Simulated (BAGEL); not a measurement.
# SiSe (SMILES [Si][Se]) at CASPT2(10,8)/aug-cc-pVTZ (density fitting with cc-pvqz-jkfit)

What is the vertical electron affinity of SiSe at CASPT2(10,8)/aug-cc-pVTZ (density fitting with cc-pvqz-jkfit)? 

Program for the calculation: BAGEL 1.2.2.

7 further runs of the same task are left out: 3 that didn't finish, 4 set aside as unsound or not needed.

## 1. The molecule

SiSe: 2 atoms, total charge 0, spin state singlet. SMILES: `[Si][Se]`. Geometry: relaxed at PBE0-D4/def2-TZVP.

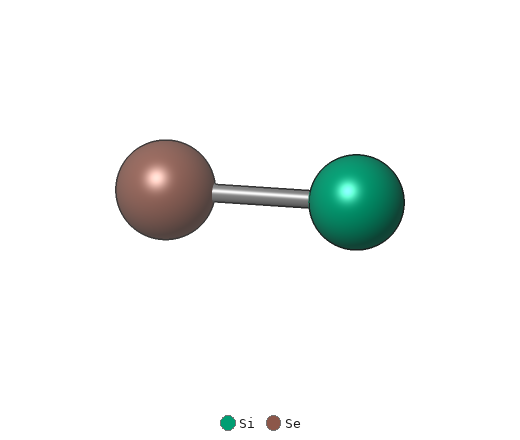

The structure, seen from a chosen angle (silicon teal, selenium brown).

## 2. The energy at CASPT2(10,8)/aug-cc-pVTZ (density fitting with cc-pvqz-jkfit)

input.json reads:

```json
{ "bagel" : [

{
  "title" : "molecule",
  "basis" : "aug-cc-pvtz.json",
  "df_basis" : "cc-pvqz-jkfit",
  "angstrom" : true,
  "geometry" : [
    { "atom" : "Si", "xyz" : [       0.000000,       0.000000,       0.031440 ] },
    { "atom" : "Se", "xyz" : [       0.000000,       0.000000,       2.093090 ] }
  ]
},

{
  "title" : "hf",
  "charge" : 0
},

{
  "title" : "casscf",
  "nstate" : 1,
  "nact" : 8,
  "nclosed" : 19,
  "charge" : 0,
  "maxiter" : 200,
  "natocc" : true
},

{
  "title" : "print",
  "file" : "orbitals.molden",
  "orbitals" : true
},

{
  "title" : "smith",
  "method" : "caspt2",
  "ms" : true,
  "xms" : true,
  "sssr" : true,
  "shift" : 0.0,
  "ncore" : 14
}

]}
```

The basis set aug-cc-pVTZ is read from a file made from the Basis Set Exchange's data (not shown).

The run is started by

```
$ BAGEL_NUM_THREADS=1 BAGEL input.json > input.out
```

The program printed:

```text
* using 1 threads per process

  ===============================================================
  ===============================================================

  *** Geometry ***

  { "atom" : "Si", "xyz" : [      0.000000,      0.000000,      0.059413 ] },
  { "atom" : "Se", "xyz" : [      0.000000,      0.000000,      3.955367 ] },

  Number of auxiliary basis functions:      366

  Since a DF basis is specified, we compute 2- and 3-index integrals:
    o Being stored without compression. Storage requirement is 0.035 GB

  Number of basis functions:      109
  Number of electrons      :       48

    * METHOD: MOLECULE                             0.17

  *** RHF ***

  === Nuclear Repulsion ===
   122.1780381146

      * DIIS with orbital gradients will be used.

[... 6 lines left out ...]
    * SCF iteration converged.
[... 1 line left out ...]
    * Permanent dipole moment:
[... 22 lines left out ...]
    * Second-order optimization converged. *
[... 11 lines left out ...]
     * ci vector, state   0, <S^2> = -0.0000
[... 7 lines left out ...]
    * METHOD: CASSCF                               9.78

    * METHOD: PRINT                                0.02

  === SMITH program ===

    * freezing 14 orbitals

    * Approximate memory requirement for SMITH calulation per MPI process:
      o Storage requirement for T-amplitude, lambda, and residual is 0.02 GB
      o Storage requirement for MO integrals is 0.01 GB
    * Calculating and saving rdm4f

    * Zeroth order energy : state  0       -5.0267502966

    * CASPT2 iteration is performed using redundant basis

      ---- iteration ----

        0    -0.25012946     0.00377111      0.21
        1    -0.25125832     0.00036923      0.21
        2    -0.25127881     0.00003611      0.21
        3    -0.25127894     0.00000438      0.21
        4    -0.25127894     0.00000048      0.21

      -------------------

    * CASPT2 energy : state  0    -2689.1678763012
        reference weight              0.9070134366

    * METHOD: SMITH                                2.10

  ===============================================================
```

Run time: 13 s. Hardware: 1 thread of Arm Neoverse V2, shared host; peak memory 0.25 GiB.

## 3. The doublet anion

calc.json reads:

```json
{ "bagel" : [

{
  "title" : "molecule",
  "basis" : "aug-cc-pvtz.json",
  "df_basis" : "cc-pvqz-jkfit",
  "angstrom" : "true",
  "geometry" : [
    { "atom" : "Si", "xyz" : [       0.000000,       0.000000,       0.031440 ] },
    { "atom" : "Se", "xyz" : [       0.000000,       0.000000,       2.093090 ] }
  ]
},

{
  "title" : "hf"
},

{
  "title" : "casscf",
  "nstate" : 1,
  "nact" : 8,
  "nclosed" : 19,
  "charge" : -1,
  "nspin" : 1,
  "maxiter" : 200,
  "natocc" : "true"
},

{
  "title" : "print",
  "file" : "orbitals.molden",
  "orbitals" : "true"
},

{
  "title" : "smith",
  "method" : "caspt2",
  "ms" : "true",
  "xms" : "true",
  "sssr" : "true",
  "shift" : 0.0,
  "ncore" : 14
}

]}
```

The basis set aug-cc-pVTZ is read from a file made from the Basis Set Exchange's data (not shown).

The run is started by

```
$ BAGEL_NUM_THREADS=1 BAGEL calc.json > calc.out
```

The program printed:

```text
* using 1 threads per process

  ===============================================================
  ===============================================================

  *** Geometry ***

  { "atom" : "Si", "xyz" : [      0.000000,      0.000000,      0.059413 ] },
  { "atom" : "Se", "xyz" : [      0.000000,      0.000000,      3.955367 ] },

  Number of auxiliary basis functions:      366

  Since a DF basis is specified, we compute 2- and 3-index integrals:
    o Being stored without compression. Storage requirement is 0.035 GB

  Number of basis functions:      109
  Number of electrons      :       48

    * METHOD: MOLECULE                             0.19

  *** RHF ***

  === Nuclear Repulsion ===
   122.1780381146

      * DIIS with orbital gradients will be used.

[... 6 lines left out ...]
    * SCF iteration converged.
[... 1 line left out ...]
    * Permanent dipole moment:
[... 22 lines left out ...]
    * Second-order optimization converged. *
[... 11 lines left out ...]
     * ci vector, state   0, <S^2> = 0.7500
[... 7 lines left out ...]
    * METHOD: CASSCF                              13.91

    * METHOD: PRINT                                0.02

  === SMITH program ===

    * freezing 14 orbitals

    * Approximate memory requirement for SMITH calulation per MPI process:
      o Storage requirement for T-amplitude, lambda, and residual is 0.02 GB
      o Storage requirement for MO integrals is 0.01 GB
    * Calculating and saving rdm4f

    * Zeroth order energy : state  0       -2.8890869441

    * CASPT2 iteration is performed using redundant basis

      ---- iteration ----

        0    -0.29144280     0.00391249      0.23
        1    -0.29274782     0.00041434      0.22
        2    -0.29278182     0.00005647      0.22
        3    -0.29278239     0.00001201      0.23
        4    -0.29278247     0.00000481      0.23
        5    -0.29278249     0.00000156      0.23
        6    -0.29278249     0.00000030      0.24

      -------------------

    * CASPT2 energy : state  0    -2689.1843909065
        reference weight              0.8772450828

    * METHOD: SMITH                                2.71

  ===============================================================
```

Run time: 18 s. Hardware: 1 thread of Arm Neoverse V2, shared host; peak memory 0.23 GiB.

## 4. Summary of results

At CASPT2(10,8)/aug-cc-pVTZ (density fitting with cc-pvqz-jkfit), 14 core orbitals frozen:

| quantity | value |
| --- | --- |
| singlet SiSe: total energy | -2689.16788 Eh |
| doublet anion: total energy | -2689.18439 Eh |
| vertical electron affinity (to the doublet anion) | 0.449 eV |

**Reading.** At fixed nuclei the extra electron is bound by 0.45 eV (10.4 kcal/mol).
